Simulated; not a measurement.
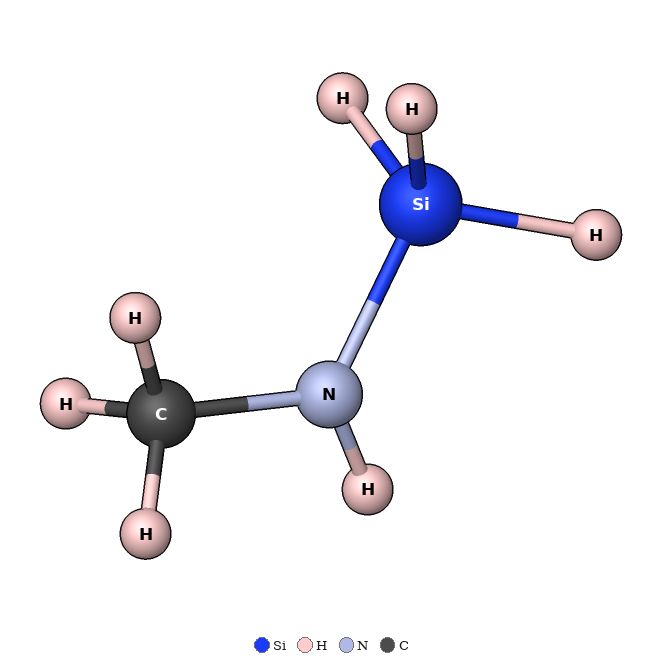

Sticks follow a distance rule. Harmonic vibrations computed with RKS PBE0-D4/def2-TZVP at a stationary point of the same level.

### Is this a minimum or a saddle point?

A minimum: no imaginary frequency, and the lowest mode lies at 130 cm⁻¹.

### List the wavenumbers.

24 modes: 130, 135, 235, 421, 685, 698, 804, 915, 963, 987, 1105, 1144, 1158, 1408, 1459, 1486, 1514, 2165, 2214, 2230, 3001, 3070, 3106, 3629 cm⁻¹.

The PBE0-D4/def2-TZVP vibrational analysis behind this (10 atoms in its input) took 84 s (wall time) on 2 threads of Arm Neoverse V2. The host was shared, so the time is rough. The program was a development build.
